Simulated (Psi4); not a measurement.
**C2H2FO− (SMILES [O-]/C=C/F) at B3LYP/6-311+G(d,p)**

Aim: the vertical ionisation energy of C2H2FO− at B3LYP/6-311+G**, from 2 runs. 

Program for the calculation: Psi4 1.11.

### 1 The structure to begin with

The species is C2H2FO− (6 atoms), meant as a singlet with charge -1. SMILES: `[O-]/C=C/F`. Geometry: relaxed at GFN2-xTB.

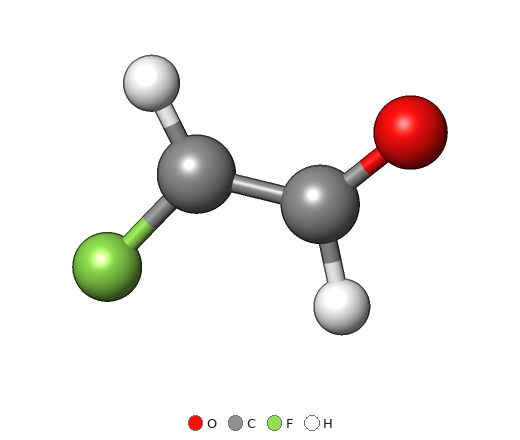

The structure, seen from a chosen angle (oxygen red, carbon grey, fluorine green, hydrogen white).

### 2 Energy and forces at B3LYP/6-311+G(d,p)

c2h2fo.inp reads:

```
memory 1600 MB

molecule geom {
  -1 1
  O      1.614570     0.814110    -0.198980
  C      0.521680     0.220740    -0.417310
  C     -0.410830    -0.155180     0.481180
  F     -1.585120    -0.815860     0.062440
  H      0.258480    -0.042890    -1.477920
  H     -0.398770    -0.020930     1.550600
  symmetry c1
  no_reorient
  no_com
}

set {
  basis 6-311+G**
  puream true
  e_convergence 1e-09
  d_convergence 1e-08
  scf_type pk
  dft_radial_points 99
  dft_spherical_points 590
}

e, wfn = gradient("b3lyp", return_wfn=True)
oeprop(wfn, "MAYER_INDICES", "DIPOLE", "QUADRUPOLE", title="B3LYP")
print_variables()
```

Run with:

```
$ psi4 -i c2h2fo.inp -o c2h2fo.out -n 1
```

c2h2fo.out:

```text
Psi4 1.11 release

gradient() will perform analytic gradient computation.

   => Loading Basis Set <=

    Name: 6-311+G**
    Role: ORBITAL
    Keyword: BASIS

         ---------------------------------------------------------
                                   SCF
                              RKS Reference
                        1 Threads,   1525 MiB Core
         ---------------------------------------------------------

  ==> Geometry <==

    Molecular point group: c1
    Full point group: C1

    Geometry (in Angstrom), charge = -1, multiplicity = 1:

       Center              X                  Y                   Z               Mass
    ------------   -----------------  -----------------  -----------------  -----------------
         O            1.614570000000     0.814110000000    -0.198980000000    15.994914619570
         C            0.521680000000     0.220740000000    -0.417310000000    12.000000000000
         C           -0.410830000000    -0.155180000000     0.481180000000    12.000000000000
         F           -1.585120000000    -0.815860000000     0.062440000000    18.998403162730
         H            0.258480000000    -0.042890000000    -1.477920000000     1.007825032230
         H           -0.398770000000    -0.020930000000     1.550600000000     1.007825032230

  Running in c1 symmetry.

  Rotational constants: A =      1.98393  B =      0.13958  C =      0.13040 [cm^-1]
  Rotational constants: A =  59476.70605  B =   4184.42469  C =   3909.38409 [MHz]
  Nuclear repulsion =  104.530042424649736

  Charge       = -1
  Multiplicity = 1
  Electrons    = 32
  Nalpha       = 16
  Nbeta        = 16

  ==> Algorithm <==

  SCF Algorithm Type is PK.
  DIIS enabled.
  MOM disabled.
  Fractional occupation disabled.
  Guess Type is SAD.
  Energy threshold   = 1.00e-09
  Density threshold  = 1.00e-08
  Integral threshold = 1.00e-12

  ==> Primary Basis <==

  Basis Set: 6-311+G**
    Blend: 6-311+G**
    Number of shells: 48
    Number of basis functions: 100
    Number of Cartesian functions: 104
    Spherical Harmonics?: true
    Max angular momentum: 2

  ==> DFT Potential <==

   => LibXC <=

    Version 7.1.2

   => Composite Functional: B3LYP <=

    B3LYP Hyb-GGA Exchange-Correlation Functional

    Deriv               =              1
    GGA                 =           TRUE
    Meta                =          FALSE

    Exchange Hybrid     =           TRUE
    MP2 Hybrid          =          FALSE

   => Exchange Functionals <=

    0.0800   Slater exchange
    0.7200         Becke 88

   => Exact (HF) Exchange <=

    0.2000               HF

   => Correlation Functionals <=

    0.1900   Vosko, Wilk & Nusair (VWN5_RPA)
    0.8100   Lee, Yang & Parr

   => LibXC Density Thresholds  <==

    XC_HYB_GGA_XC_B3LYP:  1.00E-15

   => Molecular Quadrature <=

    Radial Scheme          =       TREUTLER
    Pruning Scheme         =           NONE
    Nuclear Scheme         =       TREUTLER

    Blocking Scheme        =         OCTREE
    BS radius alpha        =              1
    Pruning alpha          =              1
    Radial Points          =             99
    Spherical Points       =            590
    Total Points           =         338988
    Total Blocks           =           2526
    Max Points             =            256
    Max Functions          =             95
    Weights Tolerance      =       1.00E-15

  ==> Integral Setup <==

  Using in-core PK algorithm.
   Calculation information:
      Number of atoms:                   6
      Number of AO shells:              48
      Number of primitives:             88
      Number of atomic orbitals:       104
      Number of basis functions:       100

      Integral cutoff                 1.00e-12
      Number of threads:                 1

  Performing in-core PK
  Using 25507550 doubles for integral storage.
  We computed 637346 shell quartets total.
  Whereas there are 692076 unique shell quartets.

  ==> DiskJK: Disk-Based J/K Matrices <==

    J tasked:                  Yes
    K tasked:                  Yes
    wK tasked:                  No
    Memory [MiB]:              762
    Schwarz Cutoff:          1E-12

  Cached 33.3% of DFT collocation blocks in 0.267 [GiB].

  Minimum eigenvalue in the overlap matrix is 1.2573025832E-04.
  Reciprocal condition number of the overlap matrix is 1.6436873994E-05.
    Using symmetric orthogonalization.

  ==> Pre-Iterations <==

  SCF Guess: Superposition of Atomic Densities via on-the-fly atomic UHF (no occupation information).

   -------------------------
    Irrep   Nso     Nmo
   -------------------------
     A        100     100
   -------------------------
    Total     100     100
   -------------------------

  ==> Iterations <==

                        Total Energy        Delta E     RMS |[F,P]|

   @RKS iter SAD:  -251.86060778445523   -2.51861e+02   0.00000e+00
   @RKS iter   1:  -252.16056073743866   -2.99953e-01   9.08975e-03 DIIS/ADIIS
   @RKS iter   2:  -247.19422404508083    4.96634e+00   2.36577e-02 DIIS/ADIIS
   @RKS iter   3:  -252.45099338406436   -5.25677e+00   4.52514e-03 DIIS/ADIIS
   @RKS iter   4:  -252.50121669837571   -5.02233e-02   3.64026e-03 DIIS/ADIIS
   @RKS iter   5:  -252.55459398546560   -5.33773e-02   4.29732e-04 DIIS/ADIIS
   @RKS iter   6:  -252.55484333066414   -2.49345e-04   3.73135e-04 DIIS/ADIIS
   @RKS iter   7:  -252.55534346676811   -5.00136e-04   3.80116e-05 DIIS
   @RKS iter   8:  -252.55534809882377   -4.63206e-06   2.22283e-05 DIIS
   @RKS iter   9:  -252.55534986423220   -1.76541e-06   5.44066e-06 DIIS
   @RKS iter  10:  -252.55535000962311   -1.45391e-07   6.03826e-07 DIIS
   @RKS iter  11:  -252.55535001135701   -1.73389e-09   1.08184e-07 DIIS
   @RKS iter  12:  -252.55535001141837   -6.13625e-11   1.27807e-08 DIIS
   @RKS iter  13:  -252.55535001141908   -7.10543e-13   3.18046e-09 DIIS
  Energy and wave function converged.

  ==> Post-Iterations <==

   Electrons on quadrature grid:
      Ntotal   =   32.0000002627 ; deviation = 2.627e-07

    Orbital Energies [Eh]
    ---------------------

    Doubly Occupied:

       1A    -24.473942     2A    -18.850118     3A    -10.007979
       4A    -10.001936     5A     -0.996633     6A     -0.771249
       7A     -0.516306     8A     -0.371309     9A     -0.305533
      10A     -0.257571    11A     -0.246552    12A     -0.189345
      13A     -0.179445    14A     -0.144261    15A     -0.025054
      16A      0.017075

    Virtual:

      17A      0.161890    18A      0.173101    19A      0.187680
      20A      0.208148    21A      0.213827    22A      0.215741
      23A      0.244996    24A      0.280624    25A      0.290043
      26A      0.332303    27A      0.344544    28A      0.356348
      29A      0.391812    30A      0.400888    31A      0.404180
      32A      0.437945    33A      0.444052    34A      0.471268
      35A      0.501619    36A      0.539990    37A      0.605417
      38A      0.631679    39A      0.687571    40A      0.730268
      41A      0.743227    42A      0.779177    43A      0.821349
      44A      0.869245    45A      0.930425    46A      0.969590
      47A      1.024449    48A      1.070240    49A      1.282905
      50A      1.293204    51A      1.322400    52A      1.364895
      53A      1.376665    54A      1.479597    55A      1.509527
      56A      1.556881    57A      1.640987    58A      1.675695
      59A      1.698579    60A      1.759310    61A      1.791605
      62A      1.883652    63A      1.917417    64A      2.012575
      65A      2.115544    66A      2.120361    67A      2.224972
      68A      2.232132    69A      2.379895    70A      2.436080
      71A      2.590121    72A      2.783560    73A      2.857795
      74A      2.861553    75A      3.016995    76A      3.039281
      77A      3.142082    78A      3.167302    79A      3.265917
      80A      3.501664    81A      3.551686    82A      3.689525
      83A      3.751563    84A      3.995201    85A      4.017113
      86A      4.061602    87A      4.144896    88A      4.248129
      89A      4.319141    90A      4.965811    91A      5.267352
      92A      5.348045    93A      5.944237    94A      6.492777
      95A      6.537021    96A      6.786700    97A     23.890036
      98A     24.395522    99A     50.197301   100A     66.969282

    Final Occupation by Irrep:
              A
    DOCC [    16 ]
    NA   [    16 ]
    NB   [    16 ]

  @RKS Final Energy:  -252.55535001141908

   => Energetics <=

    Nuclear Repulsion Energy =            104.5300424246497357
    One-Electron Energy =                -561.5920030817222823
    Two-Electron Energy =                 229.4826359743079536
    DFT Exchange-Correlation Energy =     -24.9760253286545080
    Empirical Dispersion Energy =           0.0000000000000000
    VV10 Nonlocal Energy =                  0.0000000000000000
    Total Energy =                       -252.5553500114190797

Computation Completed

Properties will be evaluated at   0.000000,   0.000000,   0.000000 [a0]

Properties computed using the SCF density matrix

 Multipole Moments:

 ------------------------------------------------------------------------------------
     Multipole            Electronic (a.u.)      Nuclear  (a.u.)        Total (a.u.)
 ------------------------------------------------------------------------------------

 L = 1.  Multiply by 2.5417464519 to convert [e a0] to [Debye]
 Dipole X            :          0.5232772           -1.5584760           -1.0351988
 Dipole Y            :          0.4224038           -0.9454678           -0.5230639
 Dipole Z            :          1.2061989           -1.0846650            0.1215339
 Magnitude           :                                                    1.1661916

 ------------------------------------------------------------------------------------

	total time  =         21 seconds =       0.35 minutes

         ------------------------------------------------------------
                                   SCF GRAD
         ------------------------------------------------------------

  ==> Geometry <==

    Molecular point group: c1
    Full point group: C1

    Geometry (in Angstrom), charge = -1, multiplicity = 1:

       Center              X                  Y                   Z               Mass
    ------------   -----------------  -----------------  -----------------  -----------------
         O            1.614570000000     0.814110000000    -0.198980000000    15.994914619570
         C            0.521680000000     0.220740000000    -0.417310000000    12.000000000000
         C           -0.410830000000    -0.155180000000     0.481180000000    12.000000000000
         F           -1.585120000000    -0.815860000000     0.062440000000    18.998403162730
         H            0.258480000000    -0.042890000000    -1.477920000000     1.007825032230
         H           -0.398770000000    -0.020930000000     1.550600000000     1.007825032230

  Nuclear repulsion =  104.530042424649736

  ==> Basis Set <==

  Basis Set: 6-311+G**
    Blend: 6-311+G**
    Number of shells: 48
    Number of basis functions: 100
    Number of Cartesian functions: 104
    Spherical Harmonics?: true
    Max angular momentum: 2

  ==> DirectJKGrad: Integral-Direct SCF Gradients <==

    Gradient:                    1
    J tasked:                  Yes
    K tasked:                  Yes
    wK tasked:                  No
    Integrals threads:           1
    Schwarz Cutoff:          1E-12

  ==> DFT Potential <==

   => LibXC <=

    Version 7.1.2

   => Composite Functional: B3LYP <=

    B3LYP Hyb-GGA Exchange-Correlation Functional

    Deriv               =              1
    GGA                 =           TRUE
    Meta                =          FALSE

    Exchange Hybrid     =           TRUE
    MP2 Hybrid          =          FALSE

   => Exchange Functionals <=

    0.0800   Slater exchange
    0.7200         Becke 88

   => Exact (HF) Exchange <=

    0.2000               HF

   => Correlation Functionals <=

    0.1900   Vosko, Wilk & Nusair (VWN5_RPA)
    0.8100   Lee, Yang & Parr

   => LibXC Density Thresholds  <==

    XC_HYB_GGA_XC_B3LYP:  1.00E-15

   => Molecular Quadrature <=

    Radial Scheme          =       TREUTLER
    Pruning Scheme         =           NONE
    Nuclear Scheme         =       TREUTLER

    Blocking Scheme        =         OCTREE
    BS radius alpha        =              1
    Pruning alpha          =              1
    Radial Points          =             99
    Spherical Points       =            590
    Total Points           =         338988
    Total Blocks           =           2526
    Max Points             =            256
    Max Functions          =             95
    Weights Tolerance      =       1.00E-15

  -Total Gradient:
     Atom            X                  Y                   Z
    ------   -----------------  -----------------  -----------------
       1       -0.016271122017    -0.008607424089    -0.001328432552
       2       -0.000668514537     0.001294910746     0.013863803590
       3        0.010252386467     0.003854645835    -0.012335469583
       4        0.005821072416     0.003423075059     0.003447866843
       5        0.001598280566     0.000698750650    -0.001245325366
       6       -0.000736049714    -0.000668342074    -0.002420739367

	total time  =          7 seconds =       0.12 minutes

Properties will be evaluated at   0.000000,   0.000000,   0.000000 [a0]

Properties computed using the B3LYP density matrix

 Multipole Moments:

 ------------------------------------------------------------------------------------
     Multipole            Electronic (a.u.)      Nuclear  (a.u.)        Total (a.u.)
 ------------------------------------------------------------------------------------

 L = 1.  Multiply by 2.5417464519 to convert [e a0] to [Debye]
 Dipole X            :          0.5232772           -1.5584760           -1.0351988
 Dipole Y            :          0.4224038           -0.9454678           -0.5230639
 Dipole Z            :          1.2061989           -1.0846650            0.1215339
 Magnitude           :                                                    1.1661916

 L = 2.  Multiply by 1.3450342976 to convert [e a0^2] to [Debye ang]
 Quadrupole XX       :       -195.0180225          165.4815597          -29.5364628
 Quadrupole XY       :        -87.6505518           82.9391741           -4.7113777
 Quadrupole XZ       :         25.4235156          -24.8316472            0.5918683
 Quadrupole YY       :        -64.6070087           41.8956186          -22.7113901
 Quadrupole YZ       :         10.2028685           -9.7282903            0.4745782
 Quadrupole ZZ       :        -45.2560556           26.3349317          -18.9211239
 Traceless XX        :        -93.3909935           87.5775230           -5.8134705
 Traceless YY        :         37.0200202          -36.0084181            1.0116022
 Traceless ZZ        :         56.3709733          -51.5691050            4.8018683

 ------------------------------------------------------------------------------------

  Mayer Bond Indices:

  Irrep: 1 Size: 6 x 6

                 1                   2                   3                   4                   5

    1     0.00000000000000     1.61951065041107    -0.09030718104465     0.00749353387656     0.00887527769727
    2     1.61951065041107     0.00000000000000     1.68409339032796    -0.11458997883235     1.05246850353782
    3    -0.09030718104465     1.68409339032796     0.00000000000000     0.79852670269770    -0.10745543719780
    4     0.00749353387656    -0.11458997883235     0.79852670269770     0.00000000000000    -0.00531283768643
    5     0.00887527769727     1.05246850353782    -0.10745543719780    -0.00531283768643     0.00000000000000
    6    -0.00819991285446     0.05140869874112     0.96262581754698    -0.03805323236392     0.01384536489512

                 6

    1    -0.00819991285446
    2     0.05140869874112
    3     0.96262581754698
    4    -0.03805323236392
    5     0.01384536489512
    6     0.00000000000000

  Atomic Valences:

 #  #
 Irrep: 1
      1:    1.537372368085792
      2:    4.292891264185614
      3:    3.247483292330177
      4:    0.648064187691563
      5:    0.962420871245977
      6:    0.981626735964840

  Variable Map:
  ----------------------------------------------------------------------------
  "CURRENT ENERGY"              =>    -252.555350011419
  "CURRENT REFERENCE ENERGY"    =>    -252.555350011419
  "DD SOLVATION ENERGY"         =>       0.000000000000
  "DFT FUNCTIONAL TOTAL ENERGY" =>    -252.555350011419
  "DFT TOTAL ENERGY"            =>    -252.555350011419
  "DFT VV10 ENERGY"             =>       0.000000000000
  "DFT XC ENERGY"               =>     -24.976025328655
  "GRID ELECTRONS ALPHA"        =>      16.000000131352
  "GRID ELECTRONS BETA"         =>      16.000000131352
  "GRID ELECTRONS TOTAL"        =>      32.000000262704
  "NUCLEAR REPULSION ENERGY"    =>     104.530042424650
  "ONE-ELECTRON ENERGY"         =>    -561.592003081722
  "PCM POLARIZATION ENERGY"     =>       0.000000000000
  "PE ENERGY"                   =>       0.000000000000
  "SCF ITERATION ENERGY"        =>    -252.555350011419
  "SCF ITERATIONS"              =>      13.000000000000
  "SCF TOTAL ENERGY"            =>    -252.555350011419
  "TWO-ELECTRON ENERGY"         =>     229.482635974308
  "XC GRID RADIAL POINTS"       =>      99.000000000000
  "XC GRID SPHERICAL POINTS"    =>     590.000000000000
  "XC GRID TOTAL POINTS"        =>  338988.000000000000

  Array Variable Map:
  ----------------------------------------------------------------------------
  "B3LYP DIPOLE"                =>      -1.035198785219 ... 0.121533868743 1 by 3
  "B3LYP QUADRUPOLE"            =>     -29.536462796315 ... -18.921123919066 1 by 6
  "CURRENT DIPOLE"              =>      -1.035198785219 ... 0.121533868743 1 by 3
  "CURRENT GRADIENT"            =>      -0.016271122017 ... -0.002420739367 6 by 3
  "DFT TOTAL GRADIENT"          =>      -0.016271122017 ... -0.002420739367 6 by 3
  "SCF DIPOLE"                  =>      -1.035198785219 ... 0.121533868743 1 by 3
  "SCF TOTAL ENERGIES"          =>    -251.860607784455 ... -252.555350011419 1 by 14
  "SCF TOTAL GRADIENT"          =>      -0.016271122017 ... -0.002420739367 6 by 3

    Psi4 run time: 0:00:28.57
```

It took 30 s on 1 thread of Intel Xeon Platinum 8259CL at 2.50GHz (Skylake/Cascade Lake), shared host; peak memory 0.69 GiB.

(Part 1 of 2 ends here.)
